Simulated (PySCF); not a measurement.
# C₆H₅FO₂ (triplet): open-shell or spin-flip excitations

What do calculations give for the open-shell or spin-flip excitations of C₆H₅FO₂ (triplet) (`Cc1ccc(C(=O)F)o1`)?

Computed with PySCF 2.14.0 and routines of our own; the level stands in each step. Atoms count from 0.

## 1. The starting structure

14 atoms, charge 0, multiplicity 3; geometry from: GFN2-xTB.

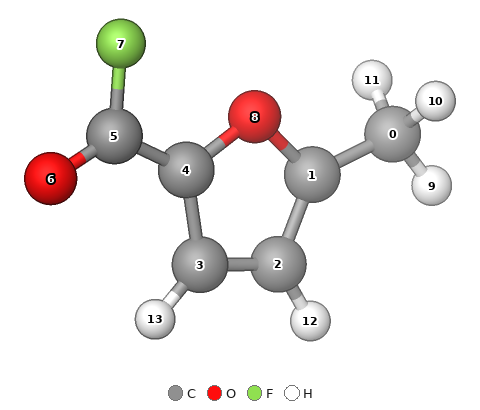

The starting geometry (carbon grey, oxygen red, fluorine green, hydrogen white).

## 2. Open-shell or spin-flip excitations: unrestricted TDA CAM-B3LYP/def2-SVP

What the job is given:

```
{"job": {"kind": "uabs", "xc": "CAM-B3LYP", "basis": "def2-SVP", "nstates": 10, "tda": true}, "charge": 0, "multiplicity": 3}
C     -2.204010    -0.792688    -0.306651
C     -0.926861    -0.107076    -0.115742
C     -0.584118     1.252546     0.009403
C      0.767404     1.345254     0.171497
C      1.265864    -0.036425     0.142275
C      2.600396    -0.459500     0.271201
O      3.586527     0.240578     0.429915
F      2.742523    -1.828440     0.202301
O      0.228759    -0.897288    -0.032928
H     -3.019869    -0.078058    -0.355389
H     -2.379810    -1.502395     0.507450
H     -2.178328    -1.391103    -1.222343
H     -1.294738     2.054414    -0.023011
H      1.395582     2.199706     0.299854
```

Method: unrestricted TDA CAM-B3LYP/def2-SVP, vertical, gas phase, core orbitals frozen in the response.

Command:

```sh
$ OMP_NUM_THREADS=1 python excited_run.py task.json out
```

The driver reads the jobs from task.json and runs them one after another.

The program printed:

```text
coarse grid: 12880 points
cycle   1  E = -480.9176689533  dE =  1.941e+00  |g| = 7.743e-01  |ddm| = 3.132e+00
cycle   2  E = -479.9948200178  dE =  9.228e-01  |g| = 1.569e+00  |ddm| = 1.981e+00
cycle   3  E = -481.1057722404  dE = -1.111e+00  |g| = 3.547e-01  |ddm| = 1.665e+00
cycle   4  E = -481.1654736725  dE = -5.970e-02  |g| = 9.384e-02  |ddm| = 3.872e-01
cycle   5  E = -481.1714308407  dE = -5.957e-03  |g| = 4.283e-02  |ddm| = 1.522e-01
cycle   6  E = -481.1728115544  dE = -1.381e-03  |g| = 2.021e-02  |ddm| = 5.777e-02
cycle   7  E = -481.1734895079  dE = -6.780e-04  |g| = 1.075e-02  |ddm| = 5.379e-02
cycle   8  E = -481.1737234502  dE = -2.339e-04  |g| = 5.011e-03  |ddm| = 3.714e-02
cycle   9  E = -481.1737627726  dE = -3.932e-05  |g| = 2.360e-03  |ddm| = 1.344e-02
cycle  10  E = -481.1737732380  dE = -1.047e-05  |g| = 1.263e-03  |ddm| = 5.090e-03
cycle  11  E = -481.1737797028  dE = -6.465e-06  |g| = 8.249e-04  |ddm| = 5.219e-03
final grid: 128128 points
cycle  12  E = -481.2692793604  dE = -3.593e-05  |g| = 3.154e-03  |ddm| = 1.876e-02
cycle  13  E = -481.2692798570  dE = -4.967e-07  |g| = 3.644e-03  |ddm| = 6.265e-03
cycle  14  E = -481.2692848251  dE = -4.968e-06  |g| = 4.991e-04  |ddm| = 3.067e-03
cycle  15  E = -481.2692852509  dE = -4.258e-07  |g| = 3.304e-04  |ddm| = 1.059e-03
cycle  16  E = -481.2692856732  dE = -4.222e-07  |g| = 1.915e-04  |ddm| = 1.287e-03
cycle  17  E = -481.2692859126  dE = -2.394e-07  |g| = 1.443e-04  |ddm| = 1.270e-03
cycle  18  E = -481.2692860117  dE = -9.910e-08  |g| = 4.897e-05  |ddm| = 1.104e-03
cycle  19  E = -481.2692860184  dE = -6.737e-09  |g| = 2.912e-05  |ddm| = 2.491e-04
cycle  20  E = -481.2692860199  dE = -1.486e-09  |g| = 1.750e-05  |ddm| = 1.093e-04
cycle  21  E = -481.2692860203  dE = -3.431e-10  |g| = 6.285e-06  |ddm| = 3.559e-05
converged SCF energy = -481.2692860203

Static polarisability (au): isotropic 71.104, principal 36.563 64.111 112.639

<S^2> of the reference = 2.0357 (exact 2.0000)

Excitations
state   eV       nm        f      <S^2>   main configurations
  1   2.4762    500.7   0.00013   2.077   Hb->Lb 0.88, Hb->L+1b 0.10
  2   2.5288    490.3   0.00080   2.097   H-1b->Lb 0.77, Ha->La 0.17
  3   3.4172    362.8   0.06725   2.029   Ha->La 0.66, H-2b->Lb 0.14, H-1b->Lb 0.14
  4   4.1712    297.2   0.07809   2.048   H-2b->Lb 0.61, Ha->L+2a 0.17
  5   4.7492    261.1   0.00009   2.063   H-3b->Lb 0.52, H-4b->Lb 0.39
  6   5.0373    246.1   0.00051   2.051   Ha->L+1a 0.67, Ha->L+3a 0.18
  7   5.3457    231.9   0.00003   2.055   H-4b->Lb 0.56, H-3b->Lb 0.33
  8   5.4839    226.1   0.35661   2.083   Ha->L+2a 0.71, H-2b->Lb 0.16
  9   5.7287    216.4   0.00008   2.075   H-6b->Lb 0.65, Ha->L+3a 0.10
 10   5.8069    213.5   0.00375   2.060   Ha->L+3a 0.59, Ha->L+1a 0.20, H-6b->Lb 0.10
```

It took 1.7 min on 1 thread of Intel Xeon at 2.70GHz, shared host; peak memory 0.64 GiB.

Key values:

```tsv
quantity	value
⟨S²⟩	2.036
```

Löwdin spin populations:

C0 -0.01; C1 0.59; C2 -0.10; C3 0.40; C4 0.55; C5 0.05; O6 0.31; F7 0.01; O8 0.14; H9 0.00; H10 0.03; H11 0.04; H12 0.00; H13 0.00

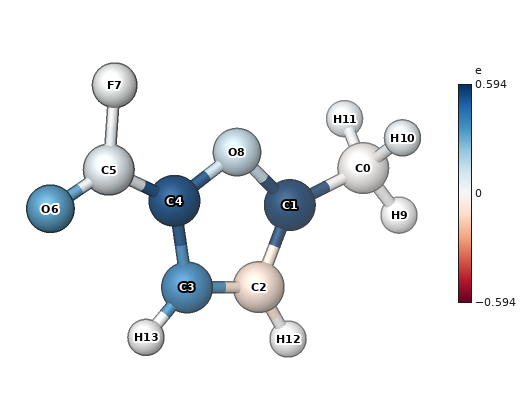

Löwdin spin populations, as colours on the atoms.

## 3. Open-shell or spin-flip excitations: collinear spin-flip TDA M06-2X/def2-SVP

Settings changed since step 2:

```diff
@@ -1,2 +1,2 @@
-{"job": {"kind": "uabs", "xc": "CAM-B3LYP", "basis": "def2-SVP", "nstates": 10, "tda": true}, "charge": 0, "multiplicity": 3}
+{"job": {"kind": "uabs", "xc": "M06-2X", "basis": "def2-SVP", "nstates": 8, "spin_flip": true}, "charge": 0, "multiplicity": 3}
 C     -2.204010    -0.792688    -0.306651
```

Level: collinear spin-flip TDA M06-2X/def2-SVP, vertical, gas phase, core orbitals frozen in the response.

The program printed:

```text
coarse grid: 59104 points
cycle   1  E = -481.0350771048  dE =  2.076e+00  |g| = 7.205e-01  |ddm| = 3.078e+00
cycle   2  E = -480.2369148868  dE =  7.982e-01  |g| = 1.447e+00  |ddm| = 1.863e+00
cycle   3  E = -481.2039748066  dE = -9.671e-01  |g| = 3.365e-01  |ddm| = 1.597e+00
cycle   4  E = -481.2594870981  dE = -5.551e-02  |g| = 8.883e-02  |ddm| = 3.795e-01
cycle   5  E = -481.2651945649  dE = -5.707e-03  |g| = 3.689e-02  |ddm| = 1.444e-01
cycle   6  E = -481.2662854511  dE = -1.091e-03  |g| = 1.874e-02  |ddm| = 5.591e-02
cycle   7  E = -481.2667522612  dE = -4.668e-04  |g| = 9.612e-03  |ddm| = 4.800e-02
cycle   8  E = -481.2668784139  dE = -1.262e-04  |g| = 4.653e-03  |ddm| = 2.861e-02
cycle   9  E = -481.2668979859  dE = -1.957e-05  |g| = 1.726e-03  |ddm| = 1.058e-02
cycle  10  E = -481.2669006556  dE = -2.670e-06  |g| = 7.909e-04  |ddm| = 2.808e-03
final grid: 128128 points
cycle  11  E = -481.2667441735  dE = -4.523e-06  |g| = 1.183e-03  |ddm| = 7.798e-03
cycle  12  E = -481.2667446948  dE = -5.213e-07  |g| = 1.224e-03  |ddm| = 2.537e-03
cycle  13  E = -481.2667454792  dE = -7.844e-07  |g| = 2.869e-04  |ddm| = 1.413e-03
cycle  14  E = -481.2667456480  dE = -1.689e-07  |g| = 2.286e-04  |ddm| = 6.427e-04
cycle  15  E = -481.2667458242  dE = -1.762e-07  |g| = 1.017e-04  |ddm| = 1.022e-03
cycle  16  E = -481.2667458699  dE = -4.570e-08  |g| = 7.458e-05  |ddm| = 5.237e-04
cycle  17  E = -481.2667458915  dE = -2.165e-08  |g| = 2.726e-05  |ddm| = 4.602e-04
cycle  18  E = -481.2667458941  dE = -2.567e-09  |g| = 1.577e-05  |ddm| = 1.418e-04
cycle  19  E = -481.2667458950  dE = -9.171e-10  |g| = 7.873e-06  |ddm| = 9.203e-05
converged SCF energy = -481.2667458950

<S^2> of the reference = 2.0265 (exact 2.0000)

Spin-flip excitations, energies against the reference
state   eV       nm        f      <S^2>   main configurations
  1  -2.8255        -   0.00000   0.060   Ha->Lb 0.96
  2  -0.1865    469.8   0.00002   2.078   Ha->L+1b 0.48, H-1a->Lb 0.47
  3   1.9179    261.4   0.52080   0.383   H-1a->Lb 0.38, Ha->L+1b 0.38, H-3a->Lb 0.11, Ha->L+2b 0.08
  4   2.2767    243.0   0.00070   1.093   H-2a->Lb 0.76, H-2a->L+1b 0.19
  5   2.3365    240.2   0.16783   0.731   H-3a->Lb 0.42, Ha->L+2b 0.26, Ha->L+1b 0.12, H-1a->Lb 0.10
  6   3.5346    194.9   0.21265   0.958   Ha->L+2b 0.28, H-3a->Lb 0.24, H-4a->Lb 0.18, Ha->L+8b 0.09
  7   4.0806    179.5   0.09172   1.030   H-4a->Lb 0.28, Ha->L+2b 0.24, H-3a->Lb 0.17
  8   4.7044    164.7   0.00072   1.068   H-5a->Lb 0.76, H-7a->Lb 0.12
```

It took 65 s on 1 thread of Intel Xeon at 2.70GHz, shared host; peak memory 0.65 GiB.

The ⟨S²⟩ below is that of the reference state, of multiplicity 3.

In short:

```tsv
quantity	value
low spin less high spin	-2.639 eV
⟨S²⟩	2.026
```

## 4. Open-shell or spin-flip excitations: unrestricted TDA CAM-B3LYP/def2-SVP

Settings changed since step 3:

```diff
@@ -1,2 +1,2 @@
-{"job": {"kind": "uabs", "xc": "M06-2X", "basis": "def2-SVP", "nstates": 8, "spin_flip": true}, "charge": 0, "multiplicity": 3}
+{"job": {"kind": "uabs", "xc": "CAM-B3LYP", "basis": "def2-SVP", "nstates": 25, "tda": true, "scf": {"level_shift": 0.3, "fallback": true}}, "charge": 0, "multiplicity": 3}
 C     -2.204010    -0.792688    -0.306651
```

Level: unrestricted TDA CAM-B3LYP/def2-SVP, vertical, gas phase, core orbitals frozen in the response.

The program printed:

```text
final grid: 128128 points
cycle   1  E = -480.9270520247  dE =  2.032e+00  |g| = 8.622e-01  |ddm| = 3.063e+00
cycle   2  E = -481.0589089836  dE = -1.319e-01  |g| = 7.721e-01  |ddm| = 1.329e+00
cycle   3  E = -481.2513968600  dE = -1.925e-01  |g| = 1.783e-01  |ddm| = 4.476e-01
cycle   4  E = -481.2650821745  dE = -1.369e-02  |g| = 5.229e-02  |ddm| = 1.827e-01
cycle   5  E = -481.2673607655  dE = -2.279e-03  |g| = 2.067e-02  |ddm| = 8.208e-02
cycle   6  E = -481.2682176458  dE = -8.569e-04  |g| = 1.434e-02  |ddm| = 4.508e-02
cycle   7  E = -481.2687486677  dE = -5.310e-04  |g| = 9.171e-03  |ddm| = 3.624e-02
cycle   8  E = -481.2690395733  dE = -2.909e-04  |g| = 5.861e-03  |ddm| = 2.797e-02
cycle   9  E = -481.2691670169  dE = -1.274e-04  |g| = 3.614e-03  |ddm| = 1.927e-02
cycle  10  E = -481.2692213516  dE = -5.433e-05  |g| = 2.575e-03  |ddm| = 1.141e-02
cycle  11  E = -481.2692500169  dE = -2.867e-05  |g| = 1.901e-03  |ddm| = 7.916e-03
cycle  12  E = -481.2692676578  dE = -1.764e-05  |g| = 1.314e-03  |ddm| = 6.339e-03
cycle  13  E = -481.2692764124  dE = -8.755e-06  |g| = 1.011e-03  |ddm| = 4.516e-03
cycle  14  E = -481.2692811881  dE = -4.776e-06  |g| = 7.299e-04  |ddm| = 3.402e-03
cycle  15  E = -481.2692840145  dE = -2.826e-06  |g| = 5.507e-04  |ddm| = 3.258e-03
cycle  16  E = -481.2692851946  dE = -1.180e-06  |g| = 3.646e-04  |ddm| = 2.046e-03
cycle  17  E = -481.2692856817  dE = -4.871e-07  |g| = 2.749e-04  |ddm| = 1.395e-03
cycle  18  E = -481.2692858968  dE = -2.151e-07  |g| = 1.761e-04  |ddm| = 1.001e-03
cycle  19  E = -481.2692859725  dE = -7.568e-08  |g| = 1.084e-04  |ddm| = 5.558e-04
cycle  20  E = -481.2692860033  dE = -3.078e-08  |g| = 6.325e-05  |ddm| = 3.641e-04
cycle  21  E = -481.2692860141  dE = -1.081e-08  |g| = 3.988e-05  |ddm| = 2.143e-04
cycle  22  E = -481.2692860182  dE = -4.155e-09  |g| = 2.376e-05  |ddm| = 1.384e-04
cycle  23  E = -481.2692860196  dE = -1.361e-09  |g| = 1.513e-05  |ddm| = 7.414e-05
cycle  24  E = -481.2692860201  dE = -4.806e-10  |g| = 9.932e-06  |ddm| = 4.817e-05
level shift removed, Fock matrix diagonalised once more
converged SCF energy = -481.2692860201

Static polarisability (au): isotropic 71.103, principal 36.563 64.111 112.636

<S^2> of the reference = 2.0357 (exact 2.0000)

Excitations
state   eV       nm        f      <S^2>   main configurations
  1   2.4763    500.7   0.00013   2.077   Hb->Lb 0.88, Hb->L+1b 0.10
  2   2.5289    490.3   0.00080   2.097   H-1b->Lb 0.77, Ha->La 0.17
  3   3.4173    362.8   0.06725   2.029   Ha->La 0.66, H-2b->Lb 0.14, H-1b->Lb 0.14
  4   4.1714    297.2   0.07807   2.048   H-2b->Lb 0.61, Ha->L+2a 0.17
  5   4.7492    261.1   0.00009   2.063   H-3b->Lb 0.52, H-4b->Lb 0.39
  6   5.0374    246.1   0.00051   2.051   Ha->L+1a 0.67, Ha->L+3a 0.18
  7   5.3457    231.9   0.00003   2.055   H-4b->Lb 0.56, H-3b->Lb 0.33
  8   5.4839    226.1   0.35665   2.083   Ha->L+2a 0.71, H-2b->Lb 0.16
  9   5.7287    216.4   0.00008   2.075   H-6b->Lb 0.65, Ha->L+3a 0.10
 10   5.8070    213.5   0.00375   2.060   Ha->L+3a 0.59, Ha->L+1a 0.20, H-6b->Lb 0.10
 11   6.0295    205.6   0.00034   2.321   Hb->L+1b 0.68, Hb->Lb 0.11
 12   6.3132    196.4   0.00039   2.092   H-7b->Lb 0.85
 13   6.3253    196.0   0.13007   2.067   H-5b->Lb 0.77
 14   6.4187    193.2   0.00435   2.066   Ha->L+4a 0.36, Ha->L+7a 0.33, Ha->L+5a 0.19
 15   6.6256    187.1   0.00262   2.077   Ha->L+4a 0.46, Ha->L+5a 0.27
 16   6.6262    187.1   0.02577   2.251   H-1b->L+1b 0.48, H-1a->La 0.27
 17   7.0335    176.3   0.08731   3.047   H-1b->L+1b 0.30, H-3a->La 0.20, H-1b->L+2b 0.19, H-1a->La 0.16
 18   7.1372    173.7   0.00001   2.058   H-8b->Lb 0.75
 19   7.1713    172.9   0.00004   2.067   Ha->L+8a 0.84
 20   7.2475    171.1   0.02824   2.583   H-2b->L+1b 0.54
 21   7.3520    168.6   0.01276   2.060   Ha->L+6a 0.85
 22   7.3672    168.3   0.00002   2.054   Ha->L+7a 0.46, Ha->L+5a 0.37
 23   7.4071    167.4   0.00186   2.090   H-10b->Lb 0.78
 24   7.5550    164.1   0.00003   3.001   H-2a->La 0.53, H-2a->L+2a 0.44
 25   7.6227    162.7   0.08997   2.495   H-1a->La 0.34, H-3a->La 0.17, H-2b->L+1b 0.10, H-1b->L+2b 0.10
```

Run time: 2.8 min. Hardware: 1 thread of Intel Xeon at 2.70GHz, shared host; peak memory 0.75 GiB.

Key values:

```tsv
quantity	value
⟨S²⟩	2.036
```

## 5. Open-shell or spin-flip excitations: unrestricted TDA PBE0/aug-pcseg-1

Settings changed since step 4:

```diff
@@ -1,2 +1,2 @@
-{"job": {"kind": "uabs", "xc": "CAM-B3LYP", "basis": "def2-SVP", "nstates": 25, "tda": true, "scf": {"level_shift": 0.3, "fallback": true}}, "charge": 0, "multiplicity": 3}
+{"job": {"kind": "uabs", "xc": "PBE0", "basis": "aug-pcseg-1", "nstates": 10, "tda": true, "scf": {"guess": "1e", "max_cycle": 5}}, "charge": 0, "multiplicity": 3}
 C     -2.204010    -0.792688    -0.306651
```

Method: unrestricted TDA PBE0/aug-pcseg-1, vertical, gas phase, core orbitals frozen in the response.

The program printed:

```text
final grid: 128128 points
cycle   1  E = -256.0825036677  dE =  1.451e+02  |g| = 1.186e+01  |ddm| = 5.178e+02
cycle   2  E = -276.7779396972  dE = -2.070e+01  |g| = 1.160e+01  |ddm| = 5.330e+02
cycle   3  E = -374.7615962689  dE = -9.798e+01  |g| = 1.010e+01  |ddm| = 2.071e+02
cycle   4  E = -357.6299612955  dE =  1.713e+01  |g| = 1.042e+01  |ddm| = 2.487e+02
cycle   5  E = -474.5077797655  dE = -1.169e+02  |g| = 3.566e+00  |ddm| = 2.027e+02
SCF not converged, last energy = -474.5077797655
```

Wall time 36 s (1 thread of Intel Xeon at 2.70GHz, shared host); peak memory 0.91 GiB.

**What went wrong.** The cap of 5 cycles ended the SCF at a gradient of 3.6e+00. Cure: raise the cap. Numbers printed on the way are no properties of the molecule.

## 6. Open-shell or spin-flip excitations: unrestricted TDA PW91/6-311G**

Settings changed since step 5:

```diff
@@ -1,2 +1,2 @@
-{"job": {"kind": "uabs", "xc": "PBE0", "basis": "aug-pcseg-1", "nstates": 10, "tda": true, "scf": {"guess": "1e", "max_cycle": 5}}, "charge": 0, "multiplicity": 3}
+{"job": {"kind": "uabs", "xc": "PW91", "basis": "6-311G**", "nstates": 10, "tda": true}, "charge": 0, "multiplicity": 3}
 C     -2.204010    -0.792688    -0.306651
```

Method: unrestricted TDA PW91/6-311G**, vertical, gas phase, core orbitals frozen in the response.

The program printed:

```text
coarse grid: 12880 points
cycle   1  E = -481.5258101920  dE =  1.575e+00  |g| = 8.339e-01  |ddm| = 2.508e+00
cycle   2  E = -479.1031448636  dE =  2.423e+00  |g| = 2.271e+00  |ddm| = 2.928e+00
cycle   3  E = -481.5663918627  dE = -2.463e+00  |g| = 6.727e-01  |ddm| = 2.678e+00
cycle   4  E = -481.7759144666  dE = -2.095e-01  |g| = 1.913e-01  |ddm| = 7.680e-01
cycle   5  E = -481.7771068768  dE = -1.192e-03  |g| = 1.692e-01  |ddm| = 2.755e-01
cycle   6  E = -481.7890531838  dE = -1.195e-02  |g| = 5.445e-02  |ddm| = 1.836e-01
cycle   7  E = -481.7904150442  dE = -1.362e-03  |g| = 2.473e-02  |ddm| = 6.772e-02
cycle   8  E = -481.7906678734  dE = -2.528e-04  |g| = 1.059e-02  |ddm| = 2.552e-02
cycle   9  E = -481.7907274347  dE = -5.956e-05  |g| = 4.068e-03  |ddm| = 1.479e-02
cycle  10  E = -481.7907351277  dE = -7.693e-06  |g| = 2.190e-03  |ddm| = 5.002e-03
final grid: 128128 points
cycle  11  E = -481.8032278472  dE = -3.448e-05  |g| = 1.286e-02  |ddm| = 5.176e-02
cycle  12  E = -481.8028902648  dE =  3.376e-04  |g| = 3.217e-02  |ddm| = 2.797e-02
cycle  13  E = -481.8032742725  dE = -3.840e-04  |g| = 5.663e-03  |ddm| = 2.436e-02
cycle  14  E = -481.8032868390  dE = -1.257e-05  |g| = 1.584e-03  |ddm| = 5.523e-03
cycle  15  E = -481.8032877502  dE = -9.112e-07  |g| = 4.721e-04  |ddm| = 1.591e-03
cycle  16  E = -481.8032878478  dE = -9.752e-08  |g| = 2.092e-04  |ddm| = 6.052e-04
cycle  17  E = -481.8032878696  dE = -2.182e-08  |g| = 6.892e-05  |ddm| = 2.839e-04
cycle  18  E = -481.8032878715  dE = -1.917e-09  |g| = 4.415e-05  |ddm| = 8.286e-05
cycle  19  E = -481.8032878727  dE = -1.160e-09  |g| = 1.352e-05  |ddm| = 5.841e-05
cycle  20  E = -481.8032878727  dE = -7.174e-11  |g| = 1.070e-05  |ddm| = 1.937e-05
converged SCF energy = -481.8032878727

Static polarisability (au): isotropic 77.599, principal 37.789 70.468 124.541

<S^2> of the reference = 2.0101 (exact 2.0000)

Excitations
state   eV       nm        f      <S^2>   main configurations
  1   1.1896   1042.2   0.00002   2.016   Hb->Lb 1.00
  2   2.1286    582.5   0.00085   2.031   H-1b->Lb 0.79, Ha->La 0.18
  3   2.6891    461.1   0.00518   2.014   H-2b->Lb 0.57, Ha->La 0.30
  4   3.0701    403.8   0.09156   2.011   Ha->La 0.41, H-2b->Lb 0.33, H-1b->Lb 0.10
  5   3.3097    374.6   0.00003   2.016   H-3b->Lb 1.00
  6   3.4645    357.9   0.00025   2.013   Ha->L+1a 1.00
  7   4.0458    306.5   0.00001   2.017   H-4b->Lb 0.99
  8   4.1372    299.7   0.00165   2.013   Ha->L+3a 0.92
  9   4.3852    282.7   0.00019   2.042   Hb->L+1b 0.99
 10   4.6992    263.8   0.00068   2.017   H-5b->Lb 0.99
```

It took 2.3 min on 1 thread of Intel Xeon at 2.70GHz, shared host; peak memory 0.63 GiB.

Key values:

```tsv
quantity	value
⟨S²⟩	2.010
```

## 7. Results

```
                                                                                           quantity                               value
lowest and brightest state of nearly pure spin, of 10 (step 2, unrestricted TDA CAM-B3LYP/def2-SVP)         2.48 eV; 5.48 eV, f = 0.357
                          low spin less high spin (step 3, collinear spin-flip TDA M06-2X/def2-SVP)                           -2.639 eV
lowest and brightest state of nearly pure spin, of 25 (step 4, unrestricted TDA CAM-B3LYP/def2-SVP)         2.48 eV; 5.48 eV, f = 0.357
     lowest and brightest state of nearly pure spin, of 10 (step 6, unrestricted TDA PW91/6-311G**)         1.19 eV; 3.07 eV, f = 0.092
                                                                                               runs  1 failed, 0 ended on unsound input
```

States whose ⟨S²⟩ lies well above the reference's are mixtures of spin states, an artefact of the unrestricted response, and are left out of the summary. The lowest state of nearly pure spin runs from 1.19 to 2.48 eV over the runs.
